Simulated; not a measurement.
BH₂Cl₂F: molecular dynamics (part 1 of 2)

System: BH₂Cl₂F.
Method: RKS PBE-D4/def2-SVP.

It belongs to a series of runs on one base structure; here: dynamics from the highest image of the converged band. Figures and captions count atoms from 1; the log counts them from 0 in places.

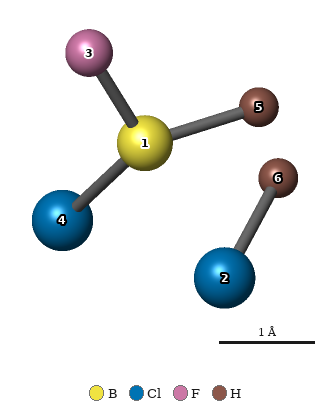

The structure as given in the input (ball-and-stick view, seen at a tilt; atoms are numbered from 1 in the order of the input).

**The input**
```yaml
crystal:
  periodic: [false, false, false]
  atoms:
    - { symbol: B, position_ang: [-0.075009, -0.299004, 0.029641] }
    - { symbol: Cl, position_ang: [-0.076884, 0.103421, 2.117505] }
    - { symbol: F, position_ang: [1.115205, 0.071922, -0.449866] }
    - { symbol: Cl, position_ang: [-1.580914, 0.256597, -0.720286] }
    - { symbol: H, position_ang: [-0.124022, -1.604407, 0.242608] }
    - { symbol: H, position_ang: [-0.086778, -1.17733, 1.236699] }
basis:
  gaussian: { orbitals: def2-SVP }
hamiltonian:
  xc: pbe
  dispersion: d4
md:
  timestep: 0.5
  n_steps: 76
  ensemble: nve
  temperature: 300.0
  initial_velocities: maxwell_boltzmann
  seed: 7276
```

Machine: 1 thread of Intel Xeon (Sapphire Rapids), 32 GiB of memory available, shared host.

Launch command:
```bash
dft run input.yaml --threads 1 --pin off --max-ram 2048MiB --backend cpu --events-out ev --progress --plain --runs-dir out
```

**Log**
```
Engine: dft, x86_64-unknown-linux-gnu
Functional definition: PBE
  parameter kappa = 0.804
  parameter beta = 0.06672455060314922
  exchange = pbe_x(kappa = kappa, mu = beta*pi^2/3)
  correlation = pbe_c(beta = beta)
808 factors; their error is unknown
mean field evaluation 1: about -28446.9679 eV, gradient 2.7e1 eV
mean field evaluation 2: about -28443.4021 eV, gradient 5.4e1 eV
mean field evaluation 4: about -28448.3461 eV, gradient 1.8e0 eV
mean field evaluation 8: about -28448.3525 eV, gradient 4.5e-2 eV
mean field evaluation 16: about -28448.3103 eV, gradient 1.1e-5 eV
mean field -28448.31027106 eV, -1045.4561195042 hartree, gradient 1.1e-5 eV, S^2 0.000000; 0 other end points of the search recorded, 0 dependent functions left out
the calculation of the forces begins
reference -28448.31029580 eV, -1045.4561204133 hartree; 25, 25 occupied and 49, 49 virtual orbitals, 808 factors
md step     0: t =     0.00 fs  T =   300.0 K  F+E_penalty+E_count = -28448.43784955 eV  E_kin = 0.155112 eV  conserved = -28448.28273755 eV  (25 SCF iters)
these checks for a lower state are left out or cut short: starts, cluster_reference, orbital_swaps, neighbouring_geometries, increment
808 factors; their error is unknown
mean field -28448.30857630 eV, -1045.4560572229 hartree, gradient 1.0e-5 eV, S^2 0.000000; 0 other end points of the search recorded, 0 dependent functions left out
the calculation of the forces begins
reference -28448.30860100 eV, -1045.4560581305 hartree; 25, 25 occupied and 49, 49 virtual orbitals, 808 factors
md step     1: t =     0.50 fs  T =   296.3 K  F+E_penalty+E_count = -28448.43595497 eV  E_kin = 0.153210 eV  conserved = -28448.28274530 eV  (31 SCF iters, 3 dispersion substeps)
[... from here on the SCF iterations and repeated set-up lines of each step are left out, up to the last step ...]
md step     2: t =     1.00 fs  T =   285.2 K  F+E_penalty+E_count = -28448.43021391 eV  E_kin = 0.147480 eV  conserved = -28448.28273363 eV  (30 SCF iters, 3 dispersion substeps)
md step     3: t =     1.50 fs  T =   267.1 K  F+E_penalty+E_count = -28448.42081948 eV  E_kin = 0.138122 eV  conserved = -28448.28269779 eV  (30 SCF iters, 3 dispersion substeps)
md step     4: t =     2.00 fs  T =   243.5 K  F+E_penalty+E_count = -28448.40852055 eV  E_kin = 0.125878 eV  conserved = -28448.28264279 eV  (30 SCF iters, 3 dispersion substeps)
md step     5: t =     2.50 fs  T =   216.3 K  F+E_penalty+E_count = -28448.39441497 eV  E_kin = 0.111838 eV  conserved = -28448.28257667 eV  (30 SCF iters, 3 dispersion substeps)
md step     6: t =     3.00 fs  T =   187.8 K  F+E_penalty+E_count = -28448.37959953 eV  E_kin = 0.097096 eV  conserved = -28448.28250348 eV  (30 SCF iters, 3 dispersion substeps)
md step     7: t =     3.50 fs  T =   160.1 K  F+E_penalty+E_count = -28448.36520048 eV  E_kin = 0.082771 eV  conserved = -28448.28242950 eV  (31 SCF iters, 3 dispersion substeps)
md step     8: t =     4.00 fs  T =   135.4 K  F+E_penalty+E_count = -28448.35236130 eV  E_kin = 0.069997 eV  conserved = -28448.28236426 eV  (30 SCF iters, 3 dispersion substeps)
md step     9: t =     4.50 fs  T =   115.6 K  F+E_penalty+E_count = -28448.34210063 eV  E_kin = 0.059784 eV  conserved = -28448.28231670 eV  (30 SCF iters, 3 dispersion substeps)
md step    10: t =     5.00 fs  T =   102.3 K  F+E_penalty+E_count = -28448.33516428 eV  E_kin = 0.052872 eV  conserved = -28448.28229273 eV  (30 SCF iters, 3 dispersion substeps)
md step    11: t =     5.50 fs  T =    96.0 K  F+E_penalty+E_count = -28448.33192644 eV  E_kin = 0.049632 eV  conserved = -28448.28229480 eV  (30 SCF iters, 3 dispersion substeps)
md step    12: t =     6.00 fs  T =    96.8 K  F+E_penalty+E_count = -28448.33235693 eV  E_kin = 0.050037 eV  conserved = -28448.28232015 eV  (30 SCF iters, 3 dispersion substeps)
md step    13: t =     6.50 fs  T =   103.9 K  F+E_penalty+E_count = -28448.33606421 eV  E_kin = 0.053702 eV  conserved = -28448.28236233 eV  (30 SCF iters, 3 dispersion substeps)
md step    14: t =     7.00 fs  T =   116.0 K  F+E_penalty+E_count = -28448.34240094 eV  E_kin = 0.059988 eV  conserved = -28448.28241276 eV  (30 SCF iters, 3 dispersion substeps)
md step    15: t =     7.50 fs  T =   131.8 K  F+E_penalty+E_count = -28448.35060645 eV  E_kin = 0.068143 eV  conserved = -28448.28246311 eV  (31 SCF iters, 3 dispersion substeps)
md step    16: t =     8.00 fs  T =   149.7 K  F+E_penalty+E_count = -28448.35991619 eV  E_kin = 0.077408 eV  conserved = -28448.28250840 eV  (26 SCF iters, 3 dispersion substeps)
md step    17: t =     8.50 fs  T =   168.2 K  F+E_penalty+E_count = -28448.36952295 eV  E_kin = 0.086977 eV  conserved = -28448.28254563 eV  (30 SCF iters, 3 dispersion substeps)
md step    18: t =     9.00 fs  T =   185.7 K  F+E_penalty+E_count = -28448.37860059 eV  E_kin = 0.096034 eV  conserved = -28448.28256661 eV  (31 SCF iters, 3 dispersion substeps)
md step    19: t =     9.50 fs  T =   201.4 K  F+E_penalty+E_count = -28448.38669232 eV  E_kin = 0.104123 eV  conserved = -28448.28256975 eV  (31 SCF iters, 3 dispersion substeps)
md step    20: t =    10.00 fs  T =   215.1 K  F+E_penalty+E_count = -28448.39376744 eV  E_kin = 0.111207 eV  conserved = -28448.28256022 eV  (30 SCF iters, 3 dispersion substeps)
md step    21: t =    10.50 fs  T =   227.1 K  F+E_penalty+E_count = -28448.39998627 eV  E_kin = 0.117444 eV  conserved = -28448.28254206 eV  (30 SCF iters, 3 dispersion substeps)
md step    22: t =    11.00 fs  T =   238.1 K  F+E_penalty+E_count = -28448.40561033 eV  E_kin = 0.123092 eV  conserved = -28448.28251836 eV  (31 SCF iters, 3 dispersion substeps)
md step    23: t =    11.50 fs  T =   248.5 K  F+E_penalty+E_count = -28448.41097713 eV  E_kin = 0.128485 eV  conserved = -28448.28249213 eV  (30 SCF iters, 3 dispersion substeps)
md step    24: t =    12.00 fs  T =   259.2 K  F+E_penalty+E_count = -28448.41646921 eV  E_kin = 0.134004 eV  conserved = -28448.28246513 eV  (30 SCF iters, 3 dispersion substeps)
md step    25: t =    12.50 fs  T =   270.9 K  F+E_penalty+E_count = -28448.42248382 eV  E_kin = 0.140044 eV  conserved = -28448.28243942 eV  (30 SCF iters, 3 dispersion substeps)
md step    26: t =    13.00 fs  T =   284.3 K  F+E_penalty+E_count = -28448.42940388 eV  E_kin = 0.146987 eV  conserved = -28448.28241673 eV  (30 SCF iters, 3 dispersion substeps)
md step    27: t =    13.50 fs  T =   300.1 K  F+E_penalty+E_count = -28448.43757330 eV  E_kin = 0.155175 eV  conserved = -28448.28239879 eV  (30 SCF iters, 3 dispersion substeps)
md step    28: t =    14.00 fs  T =   318.9 K  F+E_penalty+E_count = -28448.44727172 eV  E_kin = 0.164884 eV  conserved = -28448.28238746 eV  (29 SCF iters, 3 dispersion substeps)
md step    29: t =    14.50 fs  T =   341.0 K  F+E_penalty+E_count = -28448.45868384 eV  E_kin = 0.176298 eV  conserved = -28448.28238596 eV  (29 SCF iters, 3 dispersion substeps)
md step    30: t =    15.00 fs  T =   366.4 K  F+E_penalty+E_count = -28448.47185516 eV  E_kin = 0.189456 eV  conserved = -28448.28239893 eV  (30 SCF iters, 3 dispersion substeps)
md step    31: t =    15.50 fs  T =   394.9 K  F+E_penalty+E_count = -28448.48662946 eV  E_kin = 0.204198 eV  conserved = -28448.28243185 eV  (29 SCF iters, 3 dispersion substeps)
md step    32: t =    16.00 fs  T =   425.6 K  F+E_penalty+E_count = -28448.50256959 eV  E_kin = 0.220078 eV  conserved = -28448.28249168 eV  (28 SCF iters, 3 dispersion substeps)
md step    33: t =    16.50 fs  T =   457.0 K  F+E_penalty+E_count = -28448.51886799 eV  E_kin = 0.236283 eV  conserved = -28448.28258488 eV  (29 SCF iters, 3 dispersion substeps)
md step    34: t =    17.00 fs  T =   486.5 K  F+E_penalty+E_count = -28448.53427368 eV  E_kin = 0.251561 eV  conserved = -28448.28271277 eV  (26 SCF iters, 3 dispersion substeps)
md step    35: t =    17.50 fs  T =   511.0 K  F+E_penalty+E_count = -28448.54709415 eV  E_kin = 0.264227 eV  conserved = -28448.28286728 eV  (28 SCF iters, 3 dispersion substeps)
md step    36: t =    18.00 fs  T =   526.7 K  F+E_penalty+E_count = -28448.55535292 eV  E_kin = 0.272331 eV  conserved = -28448.28302228 eV  (28 SCF iters, 3 dispersion substeps)
md step    37: t =    18.50 fs  T =   530.1 K  F+E_penalty+E_count = -28448.55721002 eV  E_kin = 0.274081 eV  conserved = -28448.28312946 eV  (28 SCF iters, 3 dispersion substeps)
md step    38: t =    19.00 fs  T =   519.4 K  F+E_penalty+E_count = -28448.55169646 eV  E_kin = 0.268573 eV  conserved = -28448.28312315 eV  (27 SCF iters, 3 dispersion substeps)
md step    39: t =    19.50 fs  T =   496.5 K  F+E_penalty+E_count = -28448.53965201 eV  E_kin = 0.256704 eV  conserved = -28448.28294752 eV  (28 SCF iters, 3 dispersion substeps)
md step    40: t =    20.00 fs  T =   467.8 K  F+E_penalty+E_count = -28448.52446016 eV  E_kin = 0.241858 eV  conserved = -28448.28260181 eV  (27 SCF iters, 3 dispersion substeps)
md step    41: t =    20.50 fs  T =   444.4 K  F+E_penalty+E_count = -28448.51192895 eV  E_kin = 0.229750 eV  conserved = -28448.28217872 eV  (27 SCF iters, 3 dispersion substeps)
md step    42: t =    21.00 fs  T =   438.9 K  F+E_penalty+E_count = -28448.50879849 eV  E_kin = 0.226946 eV  conserved = -28448.28185267 eV  (27 SCF iters, 3 dispersion substeps)
md step    43: t =    21.50 fs  T =   460.9 K  F+E_penalty+E_count = -28448.52011930 eV  E_kin = 0.238326 eV  conserved = -28448.28179281 eV  (27 SCF iters, 3 dispersion substeps)
md step    44: t =    22.00 fs  T =   512.0 K  F+E_penalty+E_count = -28448.54678714 eV  E_kin = 0.264736 eV  conserved = -28448.28205121 eV  (27 SCF iters, 3 dispersion substeps)
md step    45: t =    22.50 fs  T =   584.7 K  F+E_penalty+E_count = -28448.58481796 eV  E_kin = 0.302295 eV  conserved = -28448.28252324 eV  (27 SCF iters, 3 dispersion substeps)
md step    46: t =    23.00 fs  T =   665.1 K  F+E_penalty+E_count = -28448.62691660 eV  E_kin = 0.343900 eV  conserved = -28448.28301637 eV  (27 SCF iters, 3 dispersion substeps)
md step    47: t =    23.50 fs  T =   738.8 K  F+E_penalty+E_count = -28448.66535351 eV  E_kin = 0.381989 eV  conserved = -28448.28336495 eV  (28 SCF iters, 3 dispersion substeps)
md step    48: t =    24.00 fs  T =   794.9 K  F+E_penalty+E_count = -28448.69450597 eV  E_kin = 0.411009 eV  conserved = -28448.28349697 eV  (27 SCF iters, 3 dispersion substeps)
md step    49: t =    24.50 fs  T =   829.0 K  F+E_penalty+E_count = -28448.71204048 eV  E_kin = 0.428611 eV  conserved = -28448.28342997 eV  (27 SCF iters, 3 dispersion substeps)
md step    50: t =    25.00 fs  T =   842.3 K  F+E_penalty+E_count = -28448.71874020 eV  E_kin = 0.435512 eV  conserved = -28448.28322834 eV  (27 SCF iters, 3 dispersion substeps)
md step    51: t =    25.50 fs  T =   840.6 K  F+E_penalty+E_count = -28448.71757400 eV  E_kin = 0.434611 eV  conserved = -28448.28296329 eV  (27 SCF iters, 3 dispersion substeps)
md step    52: t =    26.00 fs  T =   831.5 K  F+E_penalty+E_count = -28448.71260814 eV  E_kin = 0.429917 eV  conserved = -28448.28269157 eV  (26 SCF iters, 3 dispersion substeps)
md step    53: t =    26.50 fs  T =   823.2 K  F+E_penalty+E_count = -28448.70809555 eV  E_kin = 0.425643 eV  conserved = -28448.28245240 eV  (26 SCF iters, 3 dispersion substeps)
md step    54: t =    27.00 fs  T =   823.0 K  F+E_penalty+E_count = -28448.70782031 eV  E_kin = 0.425548 eV  conserved = -28448.28227181 eV  (25 SCF iters, 3 dispersion substeps)
md step    55: t =    27.50 fs  T =   836.4 K  F+E_penalty+E_count = -28448.71464665 eV  E_kin = 0.432477 eV  conserved = -28448.28216960 eV  (26 SCF iters, 3 dispersion substeps)
md step    56: t =    28.00 fs  T =   866.5 K  F+E_penalty+E_count = -28448.73018756 eV  E_kin = 0.448026 eV  conserved = -28448.28216145 eV  (26 SCF iters, 3 dispersion substeps)
md step    57: t =    28.50 fs  T =   913.4 K  F+E_penalty+E_count = -28448.75454742 eV  E_kin = 0.472288 eV  conserved = -28448.28225974 eV  (26 SCF iters, 3 dispersion substeps)
md step    58: t =    29.00 fs  T =   974.1 K  F+E_penalty+E_count = -28448.78614122 eV  E_kin = 0.503673 eV  conserved = -28448.28246844 eV  (26 SCF iters, 3 dispersion substeps)
md step    59: t =    29.50 fs  T =  1042.3 K  F+E_penalty+E_count = -28448.82166745 eV  E_kin = 0.538894 eV  conserved = -28448.28277384 eV  (26 SCF iters, 3 dispersion substeps)
md step    60: t =    30.00 fs  T =  1108.7 K  F+E_penalty+E_count = -28448.85637482 eV  E_kin = 0.573243 eV  conserved = -28448.28313202 eV  (24 SCF iters, 3 dispersion substeps)
md step    61: t =    30.50 fs  T =  1163.0 K  F+E_penalty+E_count = -28448.88479985 eV  E_kin = 0.601341 eV  conserved = -28448.28345925 eV  (24 SCF iters, 3 dispersion substeps)
md step    62: t =    31.00 fs  T =  1196.2 K  F+E_penalty+E_count = -28448.90209703 eV  E_kin = 0.618460 eV  conserved = -28448.28363737 eV  (24 SCF iters, 3 dispersion substeps)
md step    63: t =    31.50 fs  T =  1203.6 K  F+E_penalty+E_count = -28448.90583621 eV  E_kin = 0.622285 eV  conserved = -28448.28355157 eV  (24 SCF iters, 3 dispersion substeps)
md step    64: t =    32.00 fs  T =  1188.5 K  F+E_penalty+E_count = -28448.89766234 eV  E_kin = 0.614499 eV  conserved = -28448.28316365 eV  (24 SCF iters, 3 dispersion substeps)
md step    65: t =    32.50 fs  T =  1162.7 K  F+E_penalty+E_count = -28448.88373227 eV  E_kin = 0.601148 eV  conserved = -28448.28258462 eV  (24 SCF iters, 3 dispersion substeps)
md step    66: t =    33.00 fs  T =  1142.8 K  F+E_penalty+E_count = -28448.87293326 eV  E_kin = 0.590864 eV  conserved = -28448.28206943 eV  (24 SCF iters, 3 dispersion substeps)
md step    67: t =    33.50 fs  T =  1143.4 K  F+E_penalty+E_count = -28448.87306114 eV  E_kin = 0.591177 eV  conserved = -28448.28188457 eV  (23 SCF iters, 3 dispersion substeps)
md step    68: t =    34.00 fs  T =  1169.7 K  F+E_penalty+E_count = -28448.88692102 eV  E_kin = 0.604797 eV  conserved = -28448.28212396 eV  (24 SCF iters, 3 dispersion substeps)
md step    69: t =    34.50 fs  T =  1215.2 K  F+E_penalty+E_count = -28448.91096467 eV  E_kin = 0.628324 eV  conserved = -28448.28264097 eV  (24 SCF iters, 3 dispersion substeps)
md step    70: t =    35.00 fs  T =  1265.4 K  F+E_penalty+E_count = -28448.93741021 eV  E_kin = 0.654244 eV  conserved = -28448.28316642 eV  (24 SCF iters, 3 dispersion substeps)
md step    71: t =    35.50 fs  T =  1304.9 K  F+E_penalty+E_count = -28448.95819584 eV  E_kin = 0.674706 eV  conserved = -28448.28348975 eV  (24 SCF iters, 3 dispersion substeps)
md step    72: t =    36.00 fs  T =  1324.1 K  F+E_penalty+E_count = -28448.96817887 eV  E_kin = 0.684631 eV  conserved = -28448.28354825 eV  (24 SCF iters, 3 dispersion substeps)
md step    73: t =    36.50 fs  T =  1320.6 K  F+E_penalty+E_count = -28448.96621369 eV  E_kin = 0.682816 eV  conserved = -28448.28339771 eV  (24 SCF iters, 3 dispersion substeps)
md step    74: t =    37.00 fs  T =  1298.4 K  F+E_penalty+E_count = -28448.95443847 eV  E_kin = 0.671303 eV  conserved = -28448.28313559 eV  (24 SCF iters, 3 dispersion substeps)
md step    75: t =    37.50 fs  T =  1264.9 K  F+E_penalty+E_count = -28448.93684215 eV  E_kin = 0.653995 eV  conserved = -28448.28284722 eV  (25 SCF iters, 3 dispersion substeps)
these checks for a lower state are left out or cut short: starts, cluster_reference, orbital_swaps, neighbouring_geometries, increment
808 factors; their error is unknown
mean field -28448.80195859 eV, -1045.4741886877 hartree, gradient 8.7e-5 eV, S^2 0.000000; 0 other end points of the search recorded, 0 dependent functions left out
the calculation of the forces begins
reference -28448.80198669 eV, -1045.4741897202 hartree; 25, 25 occupied and 49, 49 virtual orbitals, 808 factors
808 factors; their error is unknown
mean field -28448.80195859 eV, -1045.4741886877 hartree, gradient 8.7e-5 eV, S^2 0.000000; 1 other end points of the search recorded, 0 dependent functions left out
the calculation of the forces begins
reference -28448.80198669 eV, -1045.4741897202 hartree; 25, 25 occupied and 49, 49 virtual orbitals, 808 factors
md step    76: t =    38.00 fs  T =  1228.8 K  F+E_penalty+E_count = -28448.91794295 eV  E_kin = 0.635356 eV  conserved = -28448.28258668 eV  (25 SCF iters, 3 dispersion substeps)
```

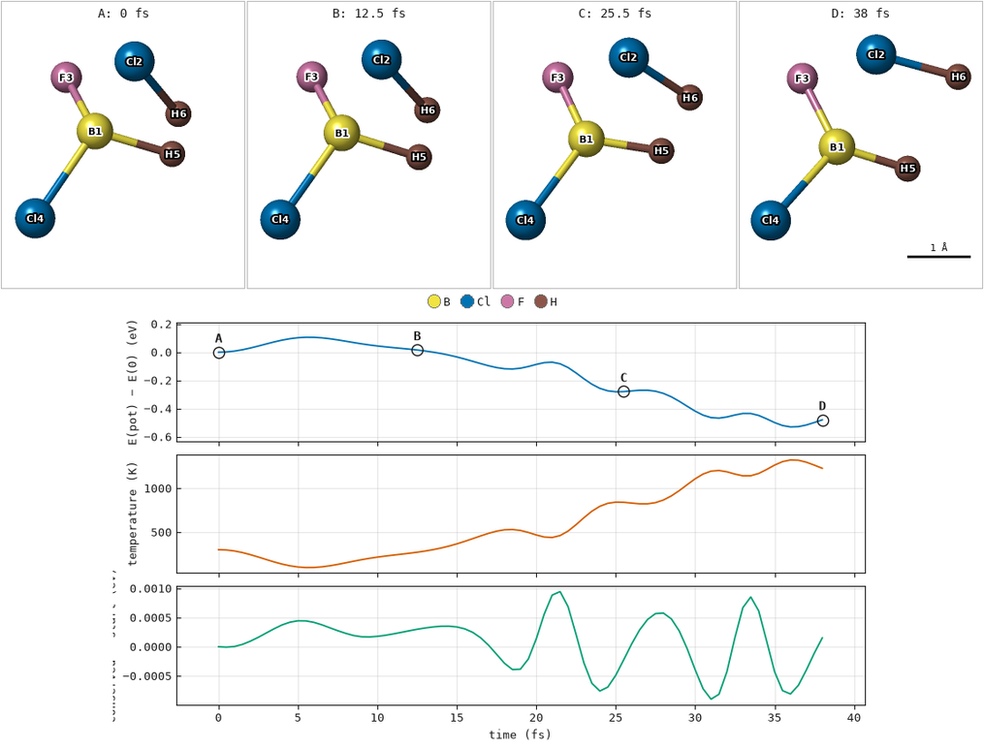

Frames of the molecular dynamics (ball-and-stick, seen at a tilt) above the curves, on which the letters mark them. The trajectory kept here has 77 frames over 38 fs. The temperature starts at 300 K, ranges from 96 to 1324 K and averages 935 K over the second half. The potential energy ends 0.480 eV below its first value. The conserved quantity stays within 0.0018 eV. After an unweighted best fit of the last frame on the first, the root-mean-square displacement is 0.58 Å, and H6 has moved furthest (1.18 Å).

```
Total energy: -28448.91797105 eV, -1045.4784520668 hartree
Atom 0 at    -0.076809    -0.531291    -0.319214 Å, force     0.336763     0.984828    -0.429447 eV/Å
Atom 1 at    -0.047378     0.121261     2.272781 Å, force    -0.128878    -1.892758     0.662843 eV/Å
Atom 2 at     1.097793     0.130100    -0.478212 Å, force    -1.007132    -0.713199    -0.010922 eV/Å
Atom 3 at    -1.598830     0.282769    -0.782007 Å, force     0.400081    -0.068316     0.021088 eV/Å
Atom 4 at    -0.154621    -1.714681    -0.106810 Å, force     0.304385    -0.159767     0.121155 eV/Å
Atom 5 at    -0.116291    -1.220302     2.571393 Å, force     0.094781     1.849211    -0.364717 eV/Å
Dipole moment:    -0.001818    -0.350114     0.392416 e Å
```

Time and hardware: the PBE-D4/def2-SVP dynamics run behind this (6 atoms in its input) took 2.5 min of wall time on one thread of Intel Xeon Platinum 8488C (Sapphire Rapids). The machine was shared, and the program was a development build.
